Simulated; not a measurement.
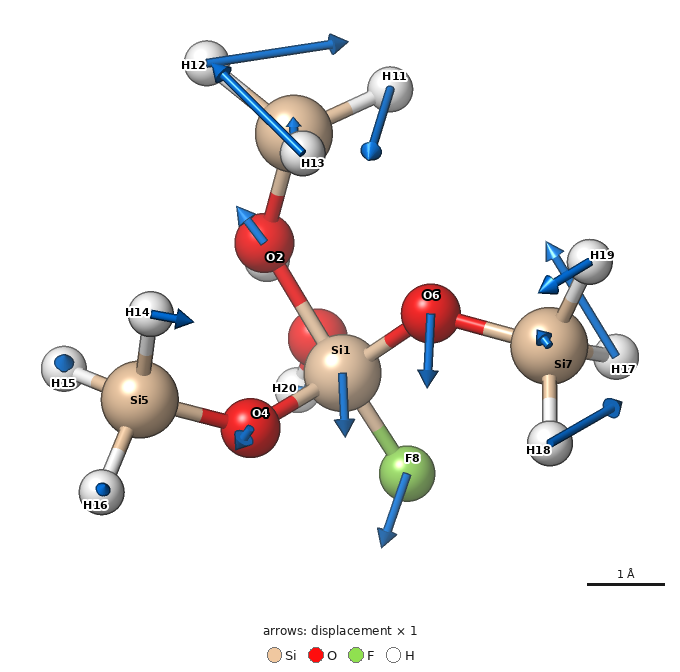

This is a relaxation of Si4H11O4F (started from a transition state, displaced along its imaginary mode). The starting structure is drawn; blue arrows show the displacements, at their true length. The two geometries are superimposed by the best rigid fit.

Style: ball-and-stick. Shown face on.

Method: RKS PBE0-D4/def2-TZVP. Set-up: force threshold 0.005 eV/Å; at most 200 steps.

Which element moves most?

Hydrogen: up to 1.97 Å, against 1.04 Å for fluorine.

Describe the change and its energy.

After 89 accepted moves (97 points after the start) the energy has fallen by 24.0 kcal/mol. Largest force component: 5.2 eV/Å at the start, 0.0048 eV/Å at the end. The line search rejected the trial steps at points 12, 14, 32, 69, 75, 76, 83, 89 of the run, counted from 0. The atom that moves furthest after the best rigid fit is an H atom (1.97 Å). Largest moves by element: H 1.97 Å, F 1.04 Å, O 0.99 Å, Si 0.85 Å. Near-neighbour distances that change, for instance: O–Si 1.974 → 3.347 Å, Si–Si 3.275 → 4.335 Å, H–Si 2.008 → 2.762 Å, H–O 1.414 → 1.908 Å. Bonds break, among them: O–Si (1.97 → 3.35 Å). Bond angles that change, for instance: Si–O–Si 132.4° → 149.9°, O–Si–O 121.2° → 107.2°, F–Si–O 93.9° → 107.6°. Among other motions, groups turn about O–Si by about 35°, O–Si by about 25°. The run took about 230 s of wall time on a shared GPU.

Hardware: one NVIDIA H100 GPU, with 4 threads of AMD EPYC 7R13. The host and GPU were shared with other jobs. The program was a development build.
